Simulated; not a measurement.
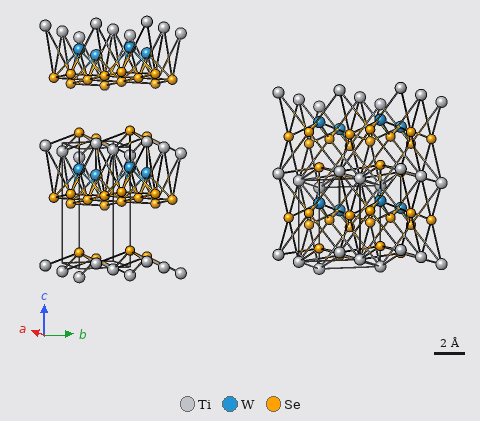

Two geometries of solid TiWSe₃ (a generated structure, set up in P4mm) (coarse preliminary run), drawn at one scale. One is the start of a relaxation, the other its converged end. Style: ball-and-stick. Shown: the cell of the calculation, repeated 2 × 2 × 2 with one cell outlined, from a free direction.

Theory: DFT PBE, scalar-relativistic, plane waves, PAW. (plane-wave cutoff 420 eV; k-point mesh 4 × 4 × 4; occupations gaussian; smearing width 0.1 eV; collinear spin; cell and atoms relaxed; force threshold 0.04 eV/Å; at most 70 steps)

Question: Which geometry has the lower energy?

Answer: The left one is the relaxed one. After 22 accepted moves (24 points after the start) the energy has fallen by 428 meV per atom. Largest force component: 3.2 eV/Å at the start, 0.022 eV/Å at the end. Pressure: 4.61 GPa at the start and 0.06 GPa at the end. At 2 points the geometry stayed and the basis and grid were re-selected for the new cell (energy shift of 31.1 meV per atom at most each time). The largest move relative to the cell is that of the W atom, 0.69 Å along +c. By element the largest moves are W 0.69 Å, Ti 0.58 Å, Se 0.44 Å. Cell: a = b 4.422 → 3.673 Å (−16.9 %), c 5.602 → 8.285 Å (+47.9 %). Volume +2.1 %. Near-neighbour distances that change, for instance: Se–Ti 3.568 → 5.215 Å, Se–Se 3.118 → 4.268 Å, Ti–W 3.647 → 3.003 Å, Se–Se 3.127 → 2.597 Å. Among the angles between lasting bonds that change: Se–W–Se 134.6° → 88.1°, W–Se–W 134.6° → 88.1°, Se–W–Se 112.7° → 136.0°. The space group stays P4mm (No. 99). The program noted that the starting moments weren't kept. The run may lie on a higher electronic state than the lowest, so the end point isn't shown to be the ground-state structure. The run took 11 min on 1 thread of Arm Neoverse V2, with other jobs on the host, peak memory 0.46 GiB.
